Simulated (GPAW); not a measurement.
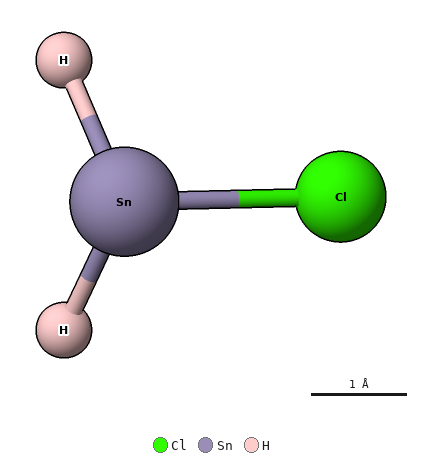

Fig. 1: The structure as given in the input (ball-and-stick view, seen on its broad side). Sticks mark near contacts.

Run report: SnH2Cl, spin states calculation

- system: SnH2Cl, multiplicity 2, SMILES [Cl][SnH2]
- method: C09-vdW/plane waves, UKS, scalar-relativistic datasets (GPAW 26.7.0)

The geometry comes from this level: PBE0-D4/def2-TZVP.

## The input (molecule.py)
```python
from ase.io import read
from gpaw import GPAW, PW

atoms = read("molecule.xyz")
atoms.set_cell([12.0, 12.0, 12.0])
atoms.center()
atoms.pbc = True

energies = {}
for name, charge, unpaired in [("doublet", 0, 1), ("quartet", 0, 3)]:
    atoms.set_initial_magnetic_moments([unpaired / len(atoms)] * len(atoms))
    calculator = GPAW(mode=PW(450),
                      xc={"name": "C09-vdW", "backend": "libvdwxc"},
                      charge=charge,
                      symmetry="off",
                      maxiter=100,
                      occupations={"name": "fermi-dirac", "width": 0.05, "fixmagmom": unpaired > 0},
                      txt="-")
    atoms.calc = calculator
    energies[name] = atoms.get_potential_energy()
    print(f'{name:10} {energies[name]:12.5f} eV')

lowest = min(energies, key=energies.get)
for name, e in energies.items():
    print(f'{name:10} {e - energies[lowest]:8.3f} eV above the lowest')
```

## File molecule.xyz
```
4

Cl    -1.882600     0.398400    -0.585000
Sn     0.380000    -0.179600    -0.397100
H      0.412500    -1.500000     0.709600
H      1.145500     1.221000     0.252100
```

Hardware: 1 thread of Intel Xeon @ 2.70GHz, 189 GiB of memory available, shared host.

Launch command:
```bash
python3 -u molecule.py | tee molecule.out
```

## Log
```
__  _  _
 | _ |_)|_||  |
 |__||  | ||/\| - 26.7.0

units:  Angstrom and eV
cores:  1
OpenMP: False

Versions:
  Python: 3.12.14
  ASE:    3.29.0
  Numpy:  2.5.5
  Scipy:  1.18.1
  Libxc:  7.0.0

Input parameters:
  mode=PW(ecut=450.00000000000006),
  charge=0.0,
  maxiter=100,
  occupations=Occupations(name='fermi-dirac', width=0.05, fixmagmom=True),
  symmetry=Symmetry(point_group=False, time_reversal=False),
  xc=XC(name='C09-vdW', backend='libvdwxc')

Diagonalizing LCAO Hamiltonian
Converting LCAO to pw mode
        .----------------------------.
       /|                            |
      / |                            |
     /  |                            |
    /   |                            |
   /    |                            |
  /     |                            |
 *      |                            |
 |      |                            |
 |      |                            |
 |      |              H             |
 |      |       Cl  H                |
 |      |            Sn              |
 |      |                            |
 |      |                            |
 |      .----------------------------.
 |     /                            /
 |    /                            /
 |   /                            /
 |  /                            /
 | /                            /
 |/                            /
 *----------------------------*

Atoms  # Å, Bohr magnetons
|   | symbol |        x |        y |        z |    initial magnetic moments |
|---|--------|----------|----------|----------|-----------------------------|
| 0 |     Cl | 4.485950 | 6.537900 | 5.352700 | ( 0.0000,  0.0000,  0.2500) |
| 1 |     Sn | 6.748550 | 5.959900 | 5.540600 | ( 0.0000,  0.0000,  0.2500) |
| 2 |      H | 6.781050 | 4.639500 | 6.647300 | ( 0.0000,  0.0000,  0.2500) |
| 3 |      H | 7.514050 | 7.360500 | 6.189800 | ( 0.0000,  0.0000,  0.2500) |

Unit cell  # Å
| periodic |         x |         y |         z |   lengths |    angles |
|----------|-----------|-----------|-----------|-----------|-----------|
|      yes | 12.000000 |  0.000000 |  0.000000 | 12.000000 | 90.000000 |
|      yes |  0.000000 | 12.000000 |  0.000000 | 12.000000 | 90.000000 |
|      yes |  0.000000 |  0.000000 | 12.000000 | 12.000000 | 90.000000 |

Number of symmetries: 1
Symmetry operations  # r_c * U_cc + t_c -> r_c
|   | kind |            matrix            |
|---|------|------------------------------|
| 0 |  E   |  1, 0, 0,  0, 1, 0,  0, 0, 1 |

BZ-sampling:
  Number of BZ points: 1
  Number of IBZ points: 1

  Monkhorst-Pack size: [1, 1, 1]
  Monkhorst-Pack shift: [0, 0, 0]

K-points  # in reciprocal-cell coordinates
|   |                                coordinates |     weight |
|---|--------------------------------------------|------------|
| 0 | (  0.00000000,   0.00000000,   0.00000000) | 1.00000000 |

Plane wave coefficients: 18765
Cutoff: 450.00000000000006 eV

Spin-components: 2 (collinear spins)
Bands:           15
Projectors:      17
Spin-degeneracy: 1
Datatype:        float64

  Storage: CPU
  Wave functions: 9_007_200 bytes (9_007_200 per core)
  Projectors: 8_106_480 bytes (8_106_480 per core)

Parallelization:
  kpt:    1
  domain: 1
  band:   1

Density:
  Valence electrons: 23.0
  Components: 2
  Grid points: [60 60 60]
  Charge: 0.0  # |e|

Potential:
  Grid points: [60 60 60]

species:
  Cl:
    name:    Chlorine
    Z:       17.0
    valence: 7
    core:    10
    charge:  0.0  # [|e|]
    file:    Cl.PBE.gz
    compensation charges:
      type: gauss
      rc: 0.25  # [Å]
      lmax: 2
    cutoffs:
      filter: 1.40  # [Å]
      core: 1.49  # [Å]
    projectors
    | kind |    occ | energy [eV] | rcut [Å] |
    |------|--------|-------------|----------|
    |   3s |  2.000 |     -20.689 |    0.794 |
    |   3p |  5.000 |      -8.594 |    0.794 |
    |    s |        |       6.523 |    0.794 |
    |    p |        |      18.617 |    0.794 |
    |    d |        |       0.000 |    0.794 |

    Using partial waves for Cl as LCAO basis

  Sn:
    name:    Tin
    Z:       50.0
    valence: 14
    core:    36
    charge:  0.0  # [|e|]
    file:    Sn.PBE.gz
    compensation charges:
      type: gauss
      rc: 0.38  # [Å]
      lmax: 2
    cutoffs:
      filter: 2.23  # [Å]
      core: 2.35  # [Å]
    projectors
    | kind |    occ | energy [eV] | rcut [Å] |
    |------|--------|-------------|----------|
    |   5s |  2.000 |     -10.538 |    1.201 |
    |   5p |  2.000 |      -3.696 |    1.270 |
    |   4d | 10.000 |     -25.845 |    1.185 |
    |    s |        |      16.674 |    1.201 |
    |    p |        |      23.515 |    1.270 |
    |    d |        |       1.367 |    1.185 |

    Using partial waves for Sn as LCAO basis

  H:
    name:    Hydrogen
    Z:       1.0
    valence: 1
    core:    0
    charge:  0.0  # [|e|]
    file:    H.PBE.gz
    compensation charges:
      type: gauss
      rc: 0.15  # [Å]
      lmax: 2
    cutoffs:
      filter: 0.85  # [Å]
      core: 0.53  # [Å]
    projectors
    | kind |    occ | energy [eV] | rcut [Å] |
    |------|--------|-------------|----------|
    |   1s |  1.000 |      -6.494 |    0.476 |
    |    s |        |      20.717 |    0.476 |
    |    p |        |       0.000 |    0.476 |

    Using partial waves for H as LCAO basis

Reference energy: -180590.623027  # eV

eigensolver:
  PPCG
  Converge bands: occupied
  niter=2

density mixing:
  MSR1-Mixer
  Pratt-step length: 0.05
  Maximum mixing coefficient: 0.75
  Old densities: 10
  SVD Regularization: 0.005
  Good broyden scale: 1.0
  Trust region scale: 1.0
  Backstep threshold: 4.0
  History deletion threshold: 6.0
  Fourier metric: weight=20.0, sigma=0.015

occupation numbers:
  Fixed magnetic moment: 1.000
  Fermi-Dirac:
    width: 0.0500  # eV

poisson solver:
  ecut: 3600.0000000000005  # eV

xc functional:
  name: vdW-C09 with libvdwxc
  Mode: serial
  Semilocal: GGA_X_C09X+LDA_C_PW with 2 nearest neighbor stencil
  Corresponding non-local functional: vdW-DF
  Local blocksize: 120 x 120 x 120
  PAW datasets: PBE

Initialization done in: 11.249 s

convergence criteria:
- Maximum [total energy] change in last 3 cyles: 0.0005 eV / valence electron
- Maximum integral of absolute [dens]ity change: 0.0001 electrons / valence electron
- Maximum integral of absolute [eigenst]ate change: 4e-08 eV^2 / valence electron
maximum number of iterations: 100

SCF iterations
|iter     |     time |      energy | eigst |  dens |  magmom |
|---------|----------|-------------|-------|-------|---------|
|iter:   1| 00:00:13 |   53.829343 | +0.13 |       |  +0.9955|
|iter:   2| 00:00:22 |   53.900697 | -1.30 | -0.88 |  +0.9957|
|iter:   3| 00:00:30 |   54.240602 | -1.19 | -0.91 |  +0.9986|
|iter:   4| 00:00:39 |   54.291686 | -1.62 | -1.34 |  +0.9994|
|iter:   5| 00:00:48 |   54.284454 | -2.70 | -1.71 |  +0.9997|
|iter:   6| 00:00:56 |   54.281523c| -3.38 | -2.02 |  +0.9999|
|iter:   7| 00:01:05 |   54.280838c| -4.15 | -2.44 |  +1.0000|
|iter:   8| 00:01:13 |   54.280752c| -5.01 | -2.94 |  +1.0000|
|iter:   9| 00:01:22 |   54.280745c| -6.02 | -3.53 |  +1.0000|
|iter:  10| 00:01:31 |   54.280744c| -6.86 | -3.96 |  +1.0000|
|iter:  11| 00:01:38 |   54.280744c| -7.51c| -4.38c|  +1.0000|

Converged in 11 steps
SCF loop duration: 86.422 s (7.857 s/step)
Energy contributions relative to reference atoms: (reference = -180590.623027)

Energy contributions:
  Kinetic:          16.722362
  Coulomb:         -17.413498
  Zero:             -0.148440
  External:          0.000000
  Xc:               55.120320
  Entropy:          -0.000000
  Spinorbit:         0.000000
  ----------------------------
  Free energy:      54.280744
  Extrapolated:     54.280744

dipole moment: (0.463481, -0.124566, -0.001896)  # |e|*Ang

Total magnetic moment: (0.000000, 0.000000, 1.000000)

Local magnetic moments
|        x |        y |        z |
|----------|----------|----------|
| 0.000000 | 0.000000 | 0.045493 |  # Cl   0
| 0.000000 | 0.000000 | 0.263659 |  # Sn   1
| 0.000000 | 0.000000 | 0.029743 |  # H    2
| 0.000000 | 0.000000 | 0.029753 |  # H    3

Fermi levels: -3.027, -5.789
Eigenvalues  # (at kpt = [0.000, 0.000, 0.000])
| band index |      eig [eV] | occ [0-1] |      eig [eV] | occ [0-1] |
|------------|---------------|-----------|---------------|-----------|
|          0 |       -26.360 |     1.000 |       -26.280 |     1.000 |
|        ... |               |           |               |           |
|          4 |       -26.134 |     1.000 |       -26.047 |     1.000 |
|          5 |       -19.610 |     1.000 |       -19.506 |     1.000 |
|          6 |       -12.562 |     1.000 |       -12.186 |     1.000 |
|          7 |        -8.608 |     1.000 |        -8.428 |     1.000 |
|          8 |        -8.505 |     1.000 |        -8.243 |     1.000 |
|          9 |        -7.603 |     1.000 |        -7.432 |     1.000 |
|         10 |        -7.095 |     1.000 |        -6.983 |     1.000 |
|         11 |        -5.257 |     1.000 |        -4.190 |     0.000 |
|         12 |        -1.522 |     0.000 |        -1.296 |     0.000 |
|         13 |        -0.825 |     0.000 |        -0.728 |     0.000 |
|         14 |        -0.081 |     0.000 |         0.064 |     0.000 |

Gap: 2.668 eV
Transition (v -> c):
  (s=1, k=0, n=11, [0.00, 0.00, 0.00]) -> (s=0, k=0, n=12, [0.00, 0.00, 0.00])
No difference between direct/indirect transitions
doublet        54.28074 eV
  __  _  _
 | _ |_)|_||  |
 |__||  | ||/\| - 26.7.0

units:  Angstrom and eV
cores:  1
OpenMP: False

Versions:
  Python: 3.12.14
  ASE:    3.29.0
  Numpy:  2.5.5
  Scipy:  1.18.1
  Libxc:  7.0.0

Input parameters:
  mode=PW(ecut=450.00000000000006),
  charge=0.0,
  maxiter=100,
  occupations=Occupations(name='fermi-dirac', width=0.05, fixmagmom=True),
  symmetry=Symmetry(point_group=False, time_reversal=False),
  xc=XC(name='C09-vdW', backend='libvdwxc')

Diagonalizing LCAO Hamiltonian
Converting LCAO to pw mode
        .----------------------------.
       /|                            |
      / |                            |
     /  |                            |
    /   |                            |
   /    |                            |
  /     |                            |
 *      |                            |
 |      |                            |
 |      |                            |
 |      |              H             |
 |      |       Cl  H                |
 |      |            Sn              |
 |      |                            |
 |      |                            |
 |      .----------------------------.
 |     /                            /
 |    /                            /
 |   /                            /
 |  /                            /
 | /                            /
 |/                            /
 *----------------------------*

Atoms  # Å, Bohr magnetons
|   | symbol |        x |        y |        z |    initial magnetic moments |
|---|--------|----------|----------|----------|-----------------------------|
| 0 |     Cl | 4.485950 | 6.537900 | 5.352700 | ( 0.0000,  0.0000,  0.7500) |
| 1 |     Sn | 6.748550 | 5.959900 | 5.540600 | ( 0.0000,  0.0000,  0.7500) |
| 2 |      H | 6.781050 | 4.639500 | 6.647300 | ( 0.0000,  0.0000,  0.7500) |
| 3 |      H | 7.514050 | 7.360500 | 6.189800 | ( 0.0000,  0.0000,  0.7500) |

Unit cell  # Å
| periodic |         x |         y |         z |   lengths |    angles |
|----------|-----------|-----------|-----------|-----------|-----------|
|      yes | 12.000000 |  0.000000 |  0.000000 | 12.000000 | 90.000000 |
|      yes |  0.000000 | 12.000000 |  0.000000 | 12.000000 | 90.000000 |
|      yes |  0.000000 |  0.000000 | 12.000000 | 12.000000 | 90.000000 |

Number of symmetries: 1
Symmetry operations  # r_c * U_cc + t_c -> r_c
|   | kind |            matrix            |
|---|------|------------------------------|
| 0 |  E   |  1, 0, 0,  0, 1, 0,  0, 0, 1 |

BZ-sampling:
  Number of BZ points: 1
  Number of IBZ points: 1

  Monkhorst-Pack size: [1, 1, 1]
  Monkhorst-Pack shift: [0, 0, 0]

K-points  # in reciprocal-cell coordinates
|   |                                coordinates |     weight |
|---|--------------------------------------------|------------|
| 0 | (  0.00000000,   0.00000000,   0.00000000) | 1.00000000 |

Plane wave coefficients: 18765
Cutoff: 450.00000000000006 eV

Spin-components: 2 (collinear spins)
Bands:           15
Projectors:      17
Spin-degeneracy: 1
Datatype:        float64

  Storage: CPU
  Wave functions: 9_007_200 bytes (9_007_200 per core)
  Projectors: 8_106_480 bytes (8_106_480 per core)

Parallelization:
  kpt:    1
  domain: 1
  band:   1

Density:
  Valence electrons: 23.0
  Components: 2
  Grid points: [60 60 60]
  Charge: 0.0  # |e|

Potential:
  Grid points: [60 60 60]

species:
  Cl:
    name:    Chlorine
    Z:       17.0
    valence: 7
    core:    10
    charge:  0.0  # [|e|]
    file:    Cl.PBE.gz
    compensation charges:
      type: gauss
      rc: 0.25  # [Å]
      lmax: 2
    cutoffs:
      filter: 1.40  # [Å]
      core: 1.49  # [Å]
    projectors
    | kind |    occ | energy [eV] | rcut [Å] |
    |------|--------|-------------|----------|
    |   3s |  2.000 |     -20.689 |    0.794 |
    |   3p |  5.000 |      -8.594 |    0.794 |
    |    s |        |       6.523 |    0.794 |
    |    p |        |      18.617 |    0.794 |
    |    d |        |       0.000 |    0.794 |

    Using partial waves for Cl as LCAO basis

  Sn:
    name:    Tin
    Z:       50.0
    valence: 14
    core:    36
    charge:  0.0  # [|e|]
    file:    Sn.PBE.gz
    compensation charges:
      type: gauss
      rc: 0.38  # [Å]
      lmax: 2
    cutoffs:
      filter: 2.23  # [Å]
      core: 2.35  # [Å]
    projectors
    | kind |    occ | energy [eV] | rcut [Å] |
    |------|--------|-------------|----------|
    |   5s |  2.000 |     -10.538 |    1.201 |
    |   5p |  2.000 |      -3.696 |    1.270 |
    |   4d | 10.000 |     -25.845 |    1.185 |
    |    s |        |      16.674 |    1.201 |
    |    p |        |      23.515 |    1.270 |
    |    d |        |       1.367 |    1.185 |

    Using partial waves for Sn as LCAO basis

  H:
    name:    Hydrogen
    Z:       1.0
    valence: 1
    core:    0
    charge:  0.0  # [|e|]
    file:    H.PBE.gz
    compensation charges:
      type: gauss
      rc: 0.15  # [Å]
      lmax: 2
    cutoffs:
      filter: 0.85  # [Å]
      core: 0.53  # [Å]
    projectors
    | kind |    occ | energy [eV] | rcut [Å] |
    |------|--------|-------------|----------|
    |   1s |  1.000 |      -6.494 |    0.476 |
    |    s |        |      20.717 |    0.476 |
    |    p |        |       0.000 |    0.476 |

    Using partial waves for H as LCAO basis

Reference energy: -180590.623027  # eV

eigensolver:
  PPCG
  Converge bands: occupied
  niter=2

density mixing:
  MSR1-Mixer
  Pratt-step length: 0.05
  Maximum mixing coefficient: 0.75
  Old densities: 10
  SVD Regularization: 0.005
  Good broyden scale: 1.0
  Trust region scale: 1.0
  Backstep threshold: 4.0
  History deletion threshold: 6.0
  Fourier metric: weight=20.0, sigma=0.015

occupation numbers:
  Fixed magnetic moment: 3.000
  Fermi-Dirac:
    width: 0.0500  # eV

poisson solver:
  ecut: 3600.0000000000005  # eV

xc functional:
  name: vdW-C09 with libvdwxc
  Mode: serial
  Semilocal: GGA_X_C09X+LDA_C_PW with 2 nearest neighbor stencil
  Corresponding non-local functional: vdW-DF
  Local blocksize: 120 x 120 x 120
  PAW datasets: PBE

Initialization done in: 7.838 s

convergence criteria:
- Maximum [total energy] change in last 3 cyles: 0.0005 eV / valence electron
- Maximum integral of absolute [dens]ity change: 0.0001 electrons / valence electron
- Maximum integral of absolute [eigenst]ate change: 4e-08 eV^2 / valence electron
maximum number of iterations: 100

SCF iterations
|iter     |     time |      energy | eigst |  dens |  magmom |
|---------|----------|-------------|-------|-------|---------|
|iter:   1| 00:01:47 |   60.128432 | +0.20 |       |  +2.9864|
|iter:   2| 00:01:53 |   60.046892 | -1.13 | -0.92 |  +2.9871|
|iter:   3| 00:01:59 |   59.522680 | -1.20 | -0.93 |  +2.9962|
|iter:   4| 00:02:05 |   59.643193 | -1.02 | -1.05 |  +2.9966|
|iter:   5| 00:02:10 |   59.776183 | -1.87 | -1.05 |  +2.9988|
|iter:   6| 00:02:16 |   59.763659 | -2.90 | -1.65 |  +2.9997|
|iter:   7| 00:02:23 |   59.758772 | -3.29 | -1.89 |  +3.0001|
|iter:   8| 00:02:29 |   59.758013c| -4.12 | -2.38 |  +3.0000|
|iter:   9| 00:02:36 |   59.757883c| -4.72 | -2.74 |  +3.0000|
|iter:  10| 00:02:43 |   59.757863c| -5.48 | -3.21 |  +3.0000|
|iter:  11| 00:02:52 |   59.757860c| -6.14 | -3.56 |  +3.0000|
|iter:  12| 00:03:00 |   59.757860c| -7.13 | -4.03c|  +3.0000|
|iter:  13| 00:03:07 |   59.757860c| -7.79c| -4.47c|  +3.0000|

Converged in 13 steps
SCF loop duration: 81.047 s (6.234 s/step)
Energy contributions relative to reference atoms: (reference = -180590.623027)

Energy contributions:
  Kinetic:          22.329304
  Coulomb:         -19.013276
  Zero:             -0.159238
  External:          0.000000
  Xc:               56.601893
  Entropy:          -0.001647
  Spinorbit:         0.000000
  ----------------------------
  Free energy:      59.757036
  Extrapolated:     59.757860

dipole moment: (-0.074588, 0.028801, 0.029259)  # |e|*Ang

Total magnetic moment: (0.000000, 0.000000, 3.000000)

Local magnetic moments
|        x |        y |        z |
|----------|----------|----------|
| 0.000000 | 0.000000 | 0.346331 |  # Cl   0
| 0.000000 | 0.000000 | 0.521523 |  # Sn   1
| 0.000000 | 0.000000 | 0.104850 |  # H    2
| 0.000000 | 0.000000 | 0.104871 |  # H    3

Fermi levels: -1.617, -7.800
Eigenvalues  # (at kpt = [0.000, 0.000, 0.000])
| band index |      eig [eV] | occ [0-1] |      eig [eV] | occ [0-1] |
|------------|---------------|-----------|---------------|-----------|
|          0 |       -26.323 |     1.000 |       -26.132 |     1.000 |
|        ... |               |           |               |           |
|          4 |       -26.127 |     1.000 |       -25.927 |     1.000 |
|          5 |       -20.953 |     1.000 |       -20.162 |     1.000 |
|          6 |       -13.227 |     1.000 |       -12.218 |     1.000 |
|          7 |        -9.729 |     1.000 |        -8.764 |     1.000 |
|          8 |        -9.506 |     1.000 |        -8.579 |     1.000 |
|          9 |        -8.718 |     1.000 |        -8.107 |     0.998 |
|         10 |        -8.562 |     1.000 |        -7.492 |     0.002 |
|         11 |        -5.667 |     1.000 |        -4.122 |     0.000 |
|         12 |        -2.066 |     1.000 |        -1.143 |     0.000 |
|         13 |        -1.167 |     0.000 |        -0.914 |     0.000 |
|         14 |        -0.495 |     0.000 |        -0.123 |     0.000 |

Gap: 0.899 eV
Transition (v -> c):
  (s=0, k=0, n=12, [0.00, 0.00, 0.00]) -> (s=0, k=0, n=13, [0.00, 0.00, 0.00])
No difference between direct/indirect transitions
quartet        59.75786 eV
doublet       0.000 eV above the lowest
quartet       5.477 eV above the lowest
```

## Key numbers

| quantity | value |
| --- | --- |
| outcome | converged |
| wall time | 3.1 min |
| peak memory | 1.9 GiB |
